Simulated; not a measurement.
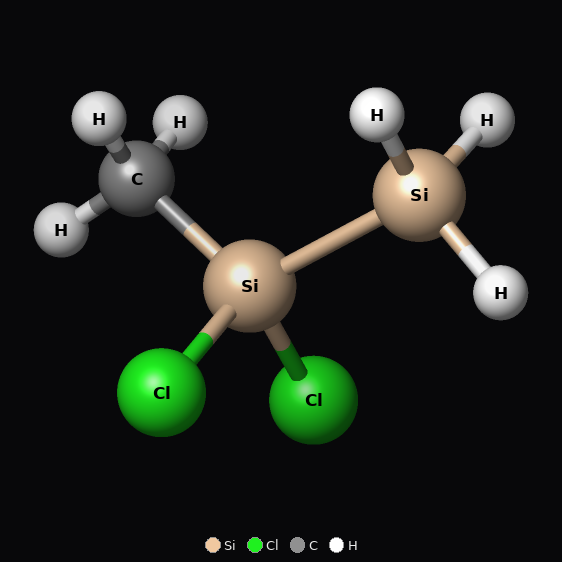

The picture shows a molecular structure as a ball-and-stick model. Every bond is drawn as one stick, whatever its order.

The geometry was computed by an optimisation with PBE0-D4/def2-TZVP.

What does the picture show?

The molecule is CH₆Cl₂Si₂. The point group is Cs. Coordination: 2 Si tetrahedral; 1 C tetrahedral.

Run time: the PBE0-D4/def2-TZVP relaxation behind this (11 atoms in its input) took 34 s on one NVIDIA H100 GPU, with 4 threads of AMD EPYC 7R13. The host and GPU were shared, and the program was a development build.
